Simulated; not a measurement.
**Ru: which structure is lowest**

2 trial structures of Ru are relaxed, then compared.

Method: DFT PBEsol, scalar-relativistic, plane waves, PAW.

## (1) The starting structure

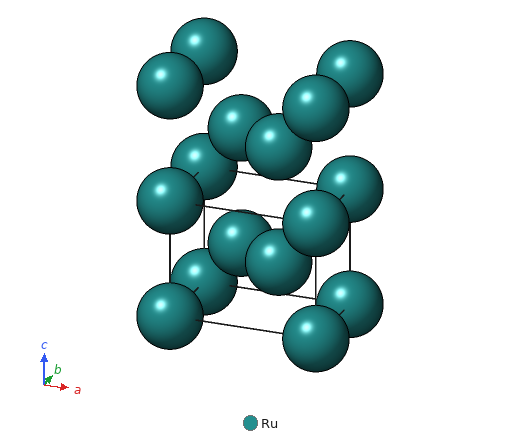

Start, viewed slightly off an axis; ruthenium teal. 1×1×2 cells are drawn. Atoms on the faces are drawn again on the opposite ones.

As a file:

```
Ru
1.0
     4.46424    0.00000    0.00000
    -2.23212    3.86615    0.00000
     0.00000    0.00000    2.73677
Ru
3
Direct
  0.00000 0.00000 0.00000
  0.33333 0.66667 0.50000
  0.66667 0.33333 0.50000
```

This is candidate A: omega type (P6/mmm, No. 191).

## (2) A first look at the start (candidate A)

input.yaml

```yaml
crystal:
  lattice:
    - [4.4642422224, 0.0, 0.0]
    - [-2.2321211112, 3.8661471732, 0.0]
    - [0.0, 0.0, 2.7367745798]
  atoms:
    - { symbol: Ru, position: [0.0, 0.0, 0.0] }
    - { symbol: Ru, position: [0.3333333333, 0.6666666667, 0.5] }
    - { symbol: Ru, position: [0.6666666667, 0.3333333333, 0.5] }
basis:
  ecutwfc: 420
kpoints:
  mp_grid: { grid: [6, 6, 6] }
hamiltonian:
  xc: pbesol
scf:
  occupations: { method: gaussian, width: 0.1 }
  lower_state_search: "off"
output:
  forces: true
  stress: true
  eigenvalues: true
```

Output (excerpt; [...] marks lines left out):

```text
[...]
SCF converged after 6 iterations
Free energy (F): -17447.826360 eV
[...]
E sigma→0 (E₀):  -17447.813229 eV
Entropy (-TS):   -0.026261 eV (-8.754 meV/atom)
Fermi energy:    19.567107 eV
[...]
--- Forces (eV/Å), atoms counted from 1 ---
  atom   1  Ru     0.00000000    -0.00000000     0.00000000
  atom   2  Ru     0.00000000    -0.00000000     0.00000000
  atom   3  Ru     0.00000000     0.00000000     0.00000000
[...]
--- Stress (GPa, compression-positive) ---
      -36.341987       0.000000       0.000000
        0.000000     -36.341987      -0.000000
        0.000000      -0.000000     -26.476014
  P = ⅓ Tr σ = -33.0533 GPa (-330.533 kbar)
--- Band table (eV; the first three rows and the last of 28) ---
[...]
```

It took 2.2 s on 1 thread of an Arm CPU, shared host; peak memory 0.3 GiB.

Read-out: pressure -33.1 GPa, largest force 0.00 eV/Å, gap on this mesh none (metal). Stress or forces are large, so a loose relaxation on a coarse mesh comes first.

## (3) Rough relaxation on the coarse mesh (candidate A)

Edit input.yaml of step 2 so:

```diff
@@ -22 +22,6 @@
   eigenvalues: true
+relax:
+  adjacent_minimum: "off"
+  f_tol: 0.04
+  max_steps: 70
+  cell: { stress_tol: 0.4 }
```

Output:

```text
Warning: RAYON_NUM_THREADS=1 ignored (pool sized by the plan → 1); use --threads N
Engine: dft, aarch64-unknown-linux-gnu
Pseudopotentials: kind: paw
Pseudopotential: Ru, paw, valence charge 16, recommended cutoff 420 eV (normal), Ru.paw
Functional definition: PBEsol
  exchange = pbesol_x
  correlation = pbesol_c
Crystal: 3 atoms, lattice volume = 47.235 Å³
Basis set: ecut = 420 eV, 939 PW (Γ), exchange–correlation on 60×60×40 points (8 copies of the dense FFT grid, shifted against one another)
Bands: 29, of which v1, the nominal top of the filled ones, is band 24 counted from 1 (23 counted from 0)
Symmetry: 24 space group operations
Space group: P6/mmm (ITA 191), of the structure as read, at distance tolerance 3.6e-5 Å
k-points: 28 of 216
Non-local potential: Ru, projectors of the file, l = 0: 3, l = 1: 2, l = 2: 2, l = 3: 1
PAW form: soft (Blöchl's): semilocal exchange-correlation on the pseudo side does not see the compensation charge
PAW frozen core: Ru, regenerated for the run's functional, and the local potential with it (the file was generated under x = pbe(κ = 0.804, μ = 0.2195149727645171), c = pbe(β = 0.06672455060314922))
PAW one-centre angular grid: Ru, 590 points (default); XC on 64 Gauss nodes
Initial density: superposition of atomic densities (neutral atoms: chi_scale 0, normalization atom), corrected by the library's trained network
Initial wavefunctions: pseudopotential atomic-orbital guess
Functional: x = pbesol(κ = 0.804, μ = 0.12345679012345678), c = pbesol(β = 0.046)
SCF iter   1: F=—  HF=-17447.837599 eV  |F-HF|=—  |Δ(HF+E_count)|=         —  Δρ=1.28e-2  dr2=7.76e-2  ethr=1.77e-3  ⟨swp⟩=4.6  Hψ=2733  notcnv=0
preconditioner: auto → none  [metal: Δε(μ)=0.028 eV  Ē_g=4.223 eV  σ=0.100 eV  W_gap=0.15  n_scr=8 (ndim 8)  ℏωp=26.5 eV  f_vac=0.000  D(μ)=5.30/eV (n_scr^D=68)  sad-step TF]
SCF iter   2: F=—  HF=-17447.830285 eV  |F-HF|=—  |Δ(HF+E_count)|=   7.31e-3  Δρ=7.12e-3  dr2=3.14e-2  ethr=1.62e-4  ⟨swp⟩=1.0  Hψ=1037  notcnv=0
SCF iter   3: F=—  HF=-17447.826380 eV  |F-HF|=—  |Δ(HF+E_count)|=   3.90e-3  Δρ=9.33e-4  dr2=4.80e-4  ethr=6.55e-5  ⟨swp⟩=2.1  Hψ=1027  notcnv=0
SCF iter   4: F=—  HF=-17447.826349 eV  |F-HF|=—  |Δ(HF+E_count)|=   3.07e-5  Δρ=2.32e-4  dr2=2.09e-5  ethr=9.99e-7  ⟨swp⟩=2.1  Hψ=1436  notcnv=0
SCF iter   5: F=—  HF=-17447.826360 eV  |F-HF|=—  |Δ(HF+E_count)|=   1.02e-5  Δρ=2.98e-5  dr2=2.89e-7  ethr=4.36e-8  ⟨swp⟩=2.0  Hψ=1426  notcnv=0
SCF iter   6: F=-17447.826360 eV  HF=-17447.826360 eV  |F-HF|=1.42e-9  |Δ(HF+E_count)|=   8.99e-8  Δρ=6.55e-6  dr2=8.67e-9  ethr=2.08e-10  ⟨swp⟩=5.4  Hψ=3219  notcnv=0
SCF 1 converged in 6 iterations: F = -17447.826360 eV  dr2 = 8.67e-9
relax step   1: F+E_penalty+E_count = -17447.82635964 eV  Δ(F+E_penalty+E_count) = +0.000e0 eV  max|allowed force component| = 3.855e-17 eV/Å  Δτ_max = 0.0000 Å  P = -33.053 GPa  Ω = 47.235 Å³  (6 SCF iters, dr2 threshold 1.00e-7 eV, accepted)
Crystal: 3 atoms, lattice volume = 41.181 Å³
Basis set: ecut = 420 eV, 783 PW (Γ), exchange–correlation on 60×60×40 points (8 copies of the dense FFT grid, shifted against one another)
Initial density: handed on by an earlier stage of this run
Initial wavefunctions: those handed on with the density
iter 1 solved again at ethr=1.22e-4 eV; its pass at ethr=3.10e-3 eV (dr2=5.87e-2 eV) is discarded
SCF iter   1: F=—  HF=-17448.604344 eV  |F-HF|=—  |Δ(HF+E_count)|=         —  Δρ=1.25e-2  dr2=5.89e-2  ethr=1.22e-4  ⟨swp⟩=1.0  Hψ=3873  notcnv=0
preconditioner: auto → none  [metal: Δε(μ)=0.021 eV  Ē_g=5.091 eV  σ=0.100 eV  W_gap=0.12  n_scr=8 (ndim 8)  ℏωp=28.3 eV  f_vac=0.000  D(μ)=5.03/eV (n_scr^D=68)]
SCF iter   2: F=—  HF=-17448.591717 eV  |F-HF|=—  |Δ(HF+E_count)|=   1.26e-2  Δρ=4.70e-3  dr2=4.13e-3  ethr=1.22e-4  ⟨swp⟩=2.0  Hψ=1265  notcnv=0
SCF iter   3: F=—  HF=-17448.591719 eV  |F-HF|=—  |Δ(HF+E_count)|=   1.24e-6  Δρ=1.65e-3  dr2=5.71e-4  ethr=8.60e-6  ⟨swp⟩=1.0  Hψ=812  notcnv=0
SCF iter   4: F=—  HF=-17448.591771 eV  |F-HF|=—  |Δ(HF+E_count)|=   5.20e-5  Δρ=1.43e-4  dr2=2.96e-6  ethr=1.19e-6  ⟨swp⟩=2.5  Hψ=1356  notcnv=0
SCF iter   5: F=—  HF=-17448.591771 eV  |F-HF|=—  |Δ(HF+E_count)|=   5.47e-7  Δρ=2.93e-5  dr2=1.20e-7  ethr=6.16e-9  ⟨swp⟩=2.0  Hψ=1364  notcnv=0
SCF iter   6: F=-17448.591771 eV  HF=-17448.591771 eV  |F-HF|=5.77e-9  |Δ(HF+E_count)|=   1.13e-8  Δρ=6.06e-6  dr2=8.37e-9  ethr=2.49e-10  ⟨swp⟩=2.0  Hψ=3040  notcnv=0
SCF 2 converged in 6 iterations: F = -17448.591771 eV  dr2 = 8.37e-9
relax step   2: F+E_penalty+E_count = -17448.59177106 eV  Δ(F+E_penalty+E_count) = -7.654e-1 eV  max|allowed force component| = 3.701e-17 eV/Å  Δτ_max = 0.0000 Å  P = -1.850 GPa  Ω = 41.181 Å³  energy of the carried Pulay correction = +1.269e-3 eV  (6 SCF iters, dr2 threshold 3.00e-7 eV, accepted)
Crystal: 3 atoms, lattice volume = 40.867 Å³
iter 1 solved again at ethr=6.97e-7 eV; its pass at ethr=3.10e-3 eV (dr2=3.35e-4 eV) is discarded
SCF iter   1: F=—  HF=-17448.597343 eV  |F-HF|=—  |Δ(HF+E_count)|=         —  Δρ=1.20e-3  dr2=2.87e-4  ethr=6.97e-7  ⟨swp⟩=2.1  Hψ=4316  notcnv=0
preconditioner: auto → none  [metal: Δε(μ)=0.003 eV  Ē_g=5.117 eV  σ=0.100 eV  W_gap=0.02  n_scr=8 (ndim 8)  ℏωp=28.5 eV  f_vac=0.000  D(μ)=5.24/eV (n_scr^D=70)]
SCF iter   2: F=—  HF=-17448.597277 eV  |F-HF|=—  |Δ(HF+E_count)|=   6.57e-5  Δρ=3.85e-4  dr2=2.79e-5  ethr=5.97e-7  ⟨swp⟩=2.2  Hψ=1234  notcnv=0
SCF iter   3: F=—  HF=-17448.597279 eV  |F-HF|=—  |Δ(HF+E_count)|=   1.93e-6  Δρ=1.25e-4  dr2=2.87e-6  ethr=5.82e-8  ⟨swp⟩=1.0  Hψ=812  notcnv=0
iter 4 did not close the SCF: its close was put off for the readings that it lacked (scf_convergence_deferred on its scf_iter line)
SCF iter   4: F=-17448.597280 eV  HF=-17448.597280 eV  |F-HF|=7.93e-9  |Δ(HF+E_count)|=   6.45e-7  Δρ=1.37e-5  dr2=2.79e-8  ethr=5.98e-9  ⟨swp⟩=2.5  Hψ=1247  notcnv=0
iter 5 did not close the SCF: its close was put off for the readings that it lacked (scf_convergence_deferred on its scf_iter line)
SCF iter   5: F=-17448.597280 eV  HF=-17448.597280 eV  |F-HF|=1.75e-9  |Δ(HF+E_count)|=   2.24e-9  Δρ=4.27e-6  dr2=2.88e-9  ethr=5.81e-11  ⟨swp⟩=2.0  Hψ=1477  notcnv=0
SCF iter   6: F=-17448.597280 eV  HF=-17448.597280 eV  |F-HF|=1.46e-11  |Δ(HF+E_count)|=  5.13e-10  Δρ=4.24e-7  dr2=3.25e-11  ethr=6.01e-12  ⟨swp⟩=1.0  Hψ=2303  notcnv=0
SCF 3 converged in 6 iterations: F = -17448.597280 eV  dr2 = 3.25e-11
relax step   3: F+E_penalty+E_count = -17448.59727972 eV  Δ(F+E_penalty+E_count) = -5.509e-3 eV  max|allowed force component| = 3.701e-17 eV/Å  Δτ_max = 0.0000 Å  P = +0.855 GPa  Ω = 40.867 Å³  energy of the carried Pulay correction = +1.344e-3 eV  (6 SCF iters, dr2 threshold 3.00e-7 eV, accepted)
Crystal: 3 atoms, lattice volume = 40.983 Å³
iter 1 solved again at ethr=1.47e-7 eV; its pass at ethr=3.10e-3 eV (dr2=7.04e-5 eV) is discarded
SCF iter   1: F=—  HF=-17448.597743 eV  |F-HF|=—  |Δ(HF+E_count)|=         —  Δρ=3.73e-4  dr2=4.15e-5  ethr=1.47e-7  ⟨swp⟩=2.8  Hψ=3672  notcnv=0
preconditioner: auto → none  [metal: Δε(μ)=0.011 eV  Ē_g=5.097 eV  σ=0.100 eV  W_gap=0.06  n_scr=8 (ndim 8)  ℏωp=28.4 eV  f_vac=0.000  D(μ)=5.25/eV (n_scr^D=70)]
SCF iter   2: F=—  HF=-17448.597730 eV  |F-HF|=—  |Δ(HF+E_count)|=   1.36e-5  Δρ=1.26e-4  dr2=2.68e-6  ethr=8.65e-8  ⟨swp⟩=2.0  Hψ=1136  notcnv=0
SCF iter   3: F=—  HF=-17448.597730 eV  |F-HF|=—  |Δ(HF+E_count)|=   1.60e-7  Δρ=3.98e-5  dr2=3.39e-7  ethr=5.58e-9  ⟨swp⟩=1.8  Hψ=1195  notcnv=0
iter 4 did not close the SCF: its close was put off for the readings that it lacked (scf_convergence_deferred on its scf_iter line)
SCF iter   4: F=-17448.597730 eV  HF=-17448.597730 eV  |F-HF|=3.68e-9  |Δ(HF+E_count)|=   2.00e-8  Δρ=6.33e-6  dr2=8.51e-9  ethr=7.06e-10  ⟨swp⟩=2.1  Hψ=1223  notcnv=0
iter 5 did not close the SCF: its close was put off for the readings that it lacked (scf_convergence_deferred on its scf_iter line)
SCF iter   5: F=-17448.597730 eV  HF=-17448.597730 eV  |F-HF|=9.46e-11  |Δ(HF+E_count)|=  9.24e-10  Δρ=1.66e-6  dr2=3.97e-10  ethr=1.77e-11  ⟨swp⟩=2.2  Hψ=1368  notcnv=0
SCF iter   6: F=-17448.597730 eV  HF=-17448.597730 eV  |F-HF|=7.28e-12  |Δ(HF+E_count)|=  6.55e-11  Δρ=2.49e-7  dr2=1.57e-11  ethr=1.00e-12  ⟨swp⟩=1.1  Hψ=2281  notcnv=0
SCF 4 converged in 6 iterations: F = -17448.597730 eV  dr2 = 1.57e-11
relax step   4: F+E_penalty+E_count = -17448.59772968 eV  Δ(F+E_penalty+E_count) = -4.500e-4 eV  max|allowed force component| = 8.327e-17 eV/Å  Δτ_max = 0.0000 Å  P = -0.005 GPa  Ω = 40.983 Å³  energy of the carried Pulay correction = +1.319e-3 eV  (6 SCF iters, dr2 threshold 3.00e-7 eV, accepted)
Basis set: ecut = 420 eV, 783 PW (Γ), exchange–correlation on 60×60×36 points (8 copies of the dense FFT grid, shifted against one another)
Initial wavefunctions: pseudopotential atomic-orbital guess (no wavefunctions were taken with the density)
iter 1 solved again at ethr=4.56e-8 eV; its pass at ethr=3.10e-3 eV (dr2=2.19e-5 eV) is discarded
SCF iter   1: F=—  HF=-17448.595298 eV  |F-HF|=—  |Δ(HF+E_count)|=         —  Δρ=3.94e-4  dr2=9.67e-6  ethr=4.56e-8  ⟨swp⟩=3.0  Hψ=5264  notcnv=0
preconditioner: auto → none  [metal: Δε(μ)=0.011 eV  Ē_g=5.098 eV  σ=0.100 eV  W_gap=0.06  n_scr=8 (ndim 8)  ℏωp=28.4 eV  f_vac=0.000  D(μ)=5.25/eV (n_scr^D=70)]
SCF iter   2: F=—  HF=-17448.595317 eV  |F-HF|=—  |Δ(HF+E_count)|=   1.91e-5  Δρ=1.83e-4  dr2=1.75e-6  ethr=2.01e-8  ⟨swp⟩=2.0  Hψ=1483  notcnv=0
SCF iter   3: F=—  HF=-17448.595322 eV  |F-HF|=—  |Δ(HF+E_count)|=   5.71e-6  Δρ=3.27e-5  dr2=1.00e-7  ethr=3.65e-9  ⟨swp⟩=2.4  Hψ=1397  notcnv=0
SCF iter   4: F=—  HF=-17448.595323 eV  |F-HF|=—  |Δ(HF+E_count)|=   2.46e-8  Δρ=5.19e-6  dr2=2.10e-9  ethr=2.09e-10  ⟨swp⟩=2.0  Hψ=1464  notcnv=0
iter 5 did not close the SCF: its close was put off for the readings that it lacked (scf_convergence_deferred on its scf_iter line)
SCF iter   5: F=-17448.595323 eV  HF=-17448.595323 eV  |F-HF|=1.96e-10  |Δ(HF+E_count)|=   1.84e-9  Δρ=8.35e-7  dr2=2.47e-10  ethr=4.38e-12  ⟨swp⟩=2.0  Hψ=1314  notcnv=0
SCF iter   6: F=-17448.595323 eV  HF=-17448.595323 eV  |F-HF|=7.28e-12  |Δ(HF+E_count)|=  2.55e-11  Δρ=4.71e-8  dr2=5.64e-13  ethr=1.00e-12  ⟨swp⟩=2.0  Hψ=2404  notcnv=0
SCF 5 converged in 6 iterations: F = -17448.595323 eV  dr2 = 5.64e-13
relax step   5: F+E_penalty+E_count = -17448.59532252 eV  Δ(F+E_penalty+E_count) = +2.407e-3 eV  max|allowed force component| = 8.327e-17 eV/Å  Δτ_max = 0.0000 Å  P = +0.047 GPa  Ω = 40.983 Å³  stress off target by 7.54e-2 GPa  SCF on the basis re-selected at this cell (its energy is not comparable with the rows above)  (6 SCF iters)
basis re-selected at this cell: Δ(F+E_penalty+E_count) = +2.407e-3 eV, ΔP = +0.052 GPa vs the last step (what re-selecting the basis moved, of the pressure what is left beyond the Pulay correction that the steps carried, after the strain that the cell walked since its last selection, with what the two solves' SCF thresholds leave and, on support functions, any second-order correction that the steps lacked; it is no measure of the basis error at this ecutwfc). The dense FFT grid was sized anew with the basis: this SCF ran on 30×30×18 points, the steps before it on 30×30×20, so part of this shift can come from that change (see relax.cell in the input reference). This SCF's stress stands 7.54e-2 GPa from its target on what of the cell is left free (relax.cell.stress_tol is 4.00e-1 GPa) and its largest allowed force component is 8.33e-17 eV/Å (relax.f_tol is 4.00e-2 eV/Å): within both
SCF converged after 6 iterations
Free energy (F): -17448.595323 eV
Harris-Foulkes:  -17448.595323 eV  (|F-HF|=7.28e-12)
Internal energy: -17448.569068 eV  (E = F + TS)
E sigma→0 (E₀):  -17448.582195 eV
Entropy (-TS):   -0.026255 eV (-8.752 meV/atom)
Fermi energy:    23.415271 eV
--- Per-component energies (eV) ---
  E_band       = -171.480136
  E_kinetic    = 1543.867163
  E_local      = -3821.988178  (includes V_loc(G=0)·N_el)
  E_nonlocal   = 1035.706880
  E_hartree    = 1227.535097
  E_xc         = -568.561333
  E_vxc        = -716.229573  (∫ρ·V_xc dr)
  E_paw        = -10198.807680  (= ΣΔE_a)
  E_vpaw       = -667.906084  (= ΣTr[D̂ρ^β])
  E_aug_tail   = -0.000542  (compensation charges beyond the density's cutoff)
  E_ewald      = -6667.080362
  E_core_change = 0.759888  (= ΣΔE_core)
  E_smearing   = -0.026255  (= −TS)
  E_closure    = 0.000000  (closes the sum)
  Σ components = -17448.595323   (vs F -17448.595323, Δ=0.00e0)
--- Forces (eV/Å), atoms counted from 1 ---
  atom   1  Ru     0.00000000     0.00000000     0.00000000
  atom   2  Ru     0.00000000     0.00000000    -0.00000000
  atom   3  Ru     0.00000000     0.00000000     0.00000000
  max |Σ_I F_I| component: 5.55e-17 eV/Å
--- Stress (GPa, compression-positive) ---
        0.032528      -0.000000       0.000000
       -0.000000       0.032528       0.000000
        0.000000       0.000000       0.075409
  P = ⅓ Tr σ = 0.0468 GPa (0.468 kbar)
--- Band table (eV; the first three rows and the last of 28) ---
  k-point 0: bands = ["-49.8499", "-49.5762", "-49.5501", "-20.2045", "-20.2045", "-19.7781", "-19.7781", "-19.5136", "-19.2351", "-19.2229", "-19.1450", "-19.1450", "15.1988", "17.1815", "19.8778", "19.8778", "19.9056", "19.9056", "19.9348", "20.4934", "21.2152", "21.2152", "21.8999", "21.8999", "22.0118", "22.0118", "25.1208", "25.1208", "32.8699"]
  k-point 1: bands = ["-49.8265", "-49.5657", "-49.5340", "-20.1851", "-20.1851", "-19.7299", "-19.7299", "-19.6612", "-19.3988", "-19.3835", "-19.1639", "-19.1639", "15.9428", "17.9448", "18.9714", "18.9714", "19.2685", "19.2685", "21.0001", "21.0001", "21.0505", "21.3036", "22.0380", "22.0380", "22.8290", "22.8290", "24.8276", "24.8276", "33.2867"]
  k-point 2: bands = ["-49.7781", "-49.5459", "-49.5016", "-20.1460", "-20.1460", "-19.9442", "-19.7464", "-19.6735", "-19.6159", "-19.6159", "-19.2189", "-19.2189", "17.5631", "17.6784", "17.6784", "18.2838", "18.2838", "19.4636", "21.1145", "21.1145", "21.6480", "21.6480", "23.7162", "23.7424", "23.7424", "23.8554", "24.7128", "24.7128", "30.8469"]
  k-point 27: bands = ["-49.6203", "-49.6203", "-49.5365", "-20.3912", "-20.0260", "-20.0260", "-19.7597", "-19.6987", "-19.6987", "-19.4610", "-19.4610", "-19.1443", "16.8471", "18.4691", "18.6356", "18.6356", "19.1684", "19.1684", "20.3028", "20.3028", "21.2951", "21.2951", "22.5181", "24.5272", "25.2933", "25.4864", "25.4864", "26.2143", "29.3319"]
--- Relaxed structure (4 steps of the walk, 4 accepted, 1 SCFs on fresh bases) ---
  F+E_penalty+E_count = -17448.59532252 eV   max|allowed force component| = 8.327e-17 eV/Å   (the final SCF, on the basis selected at the relaxed cell)
  cell:  # Å, volume = 40.9825 Å³
    - [4.2226779888771215, 0.0, 0.0]
    - [-2.1113389944385608, 3.656946410368971, -6.036078408568897e-18]
    - [0.0, -4.272829049205785e-18, 2.653946621960166]
  atoms:
    - { symbol: Ru, position: [6.589418807775848e-35, 1.5126185752975446e-34, 0.0] }
    - { symbol: Ru, position: [0.33333333333333326, 0.6666666666666665, 0.5000000000000001] }
    - { symbol: Ru, position: [0.6666666666666666, 0.33333333333333326, 0.5000000000000001] }
```

Run time: 13 s. Hardware: 1 thread of an Arm CPU, shared host; peak memory 0.32 GiB.

Relaxation path:

```
step  E - E(step 1) (eV/cell)  largest force component (eV/Å)  pressure (GPa)  volume (Å³)
   1                   0.0000                          0.0000          -33.05        47.24
   2                  -0.7654                          0.0000           -1.85        41.18
   3                  -0.7709                          0.0000            0.85        40.87
   4                  -0.7714                          0.0000           -0.01        40.98
   5                  -0.7690                          0.0000            0.05        40.98
```

Step 1 is the start. Step 5 repeats the geometry before it on a plane-wave basis chosen anew for that cell, so its energy need not be comparable with the rows above.

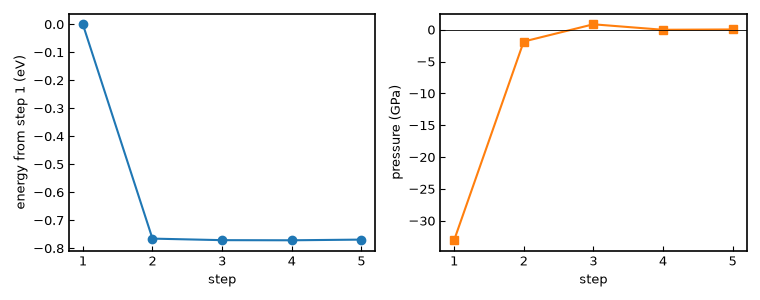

Energy and pressure along the relaxation.

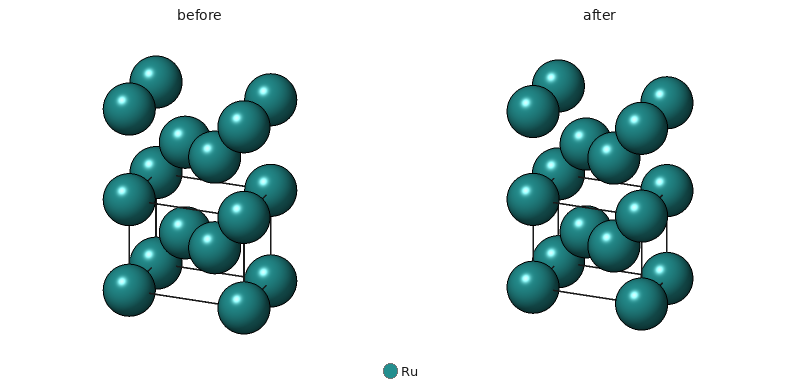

Before and after, at one scale.

|  | before | after | change |
| --- | --- | --- | --- |
| a (Å) | 4.464 | 4.223 | -5.4 % |
| b (Å) | 4.464 | 4.223 | -5.4 % |
| c (Å) | 2.737 | 2.654 | -3.0 % |
| volume (Å³/atom) | 15.75 | 13.66 | -13.2 % |
| shortest distance (Å) | 2.577 | 2.438 | -5.4 % |
| space group (0.01 Å) | P6/mmm | P6/mmm | same |

Forces and stress were held to the start's 24 operations: a distortion of lower symmetry was not tested.

## (4) The relaxation (candidate A)

input.yaml

```yaml
crystal:
  lattice:
    - [4.2226779889, 0.0, 0.0]
    - [-2.1113389944, 3.6569464104, 0.0]
    - [0.0, 0.0, 2.653946622]
  atoms:
    - { symbol: Ru, position: [0.0, 0.0, 0.0] }
    - { symbol: Ru, position: [0.3333333333, 0.6666666667, 0.5] }
    - { symbol: Ru, position: [0.6666666667, 0.3333333333, 0.5] }
basis:
  ecutwfc: 420
kpoints:
  mp_grid: { grid: [12, 12, 18] }
hamiltonian:
  xc: pbesol
scf:
  occupations: { method: gaussian, width: 0.1 }
output:
  forces: true
  stress: true
  eigenvalues: true
relax:
  adjacent_minimum: "off"
  f_tol: 0.01
  max_steps: 80
  cell: { stress_tol: 0.05 }
```

Output (excerpt; [...] marks lines left out):

```text
Warning: RAYON_NUM_THREADS=1 ignored (pool sized by the plan → 1); use --threads N
[...]
[... 3 set-up lines as earlier in the session ...]
[...]
Crystal: 3 atoms, lattice volume = 40.983 Å³
Basis set: ecut = 420 eV, 783 PW (Γ), exchange–correlation on 60×60×36 points (8 copies of the dense FFT grid, shifted against one another)
[...]
  cell:  # Å, volume = 40.9264 Å³
    - [4.221900899358753, -2.8862002217626127e-11, 0.0]
    - [-2.1109504496543807, 3.6562734311194793, 0.0]
    - [0.0, 0.0, 2.651284473159978]
  atoms:
    - { symbol: Ru, position: [-1.2401929430057473e-37, 2.285806244079642e-36, 0.0] }
    - { symbol: Ru, position: [0.3333333333333334, 0.6666666666666666, 0.5000000000000001] }
    - { symbol: Ru, position: [0.6666666666666667, 0.3333333333333333, 0.5000000000000001] }
```

Wall time 56 s (1 thread of an Arm CPU, shared host); peak memory 0.44 GiB.

Step by step:

| step | E - E(step 1) (eV/cell) | largest force component (eV/Å) | pressure (GPa) | volume (Å³) |
| --- | --- | --- | --- | --- |
| 1 | 0.0000 | 0.0000 | -0.44 | 40.98 |
| 2 | 0.0000 | 0.0000 | 0.51 | 40.86 |
| 3 | -0.0001 | 0.0000 | -0.02 | 40.93 |
| 4 | -0.0001 | 0.0000 | -0.01 | 40.93 |

Step 1 is the start. Step 4 repeats the geometry before it on a plane-wave basis chosen anew for that cell, so its energy need not be comparable with the rows above.

|  | before | after | change |
| --- | --- | --- | --- |
| a (Å) | 4.223 | 4.222 | 0.0 % |
| b (Å) | 4.223 | 4.222 | 0.0 % |
| c (Å) | 2.654 | 2.651 | -0.1 % |
| volume (Å³/atom) | 13.66 | 13.64 | -0.1 % |
| shortest distance (Å) | 2.438 | 2.438 | 0.0 % |
| space group (0.01 Å) | P6/mmm | P6/mmm | same |

Forces and stress were held to the start's 24 operations: a distortion of lower symmetry was not tested.

(Part 1 of 3 ends here.)
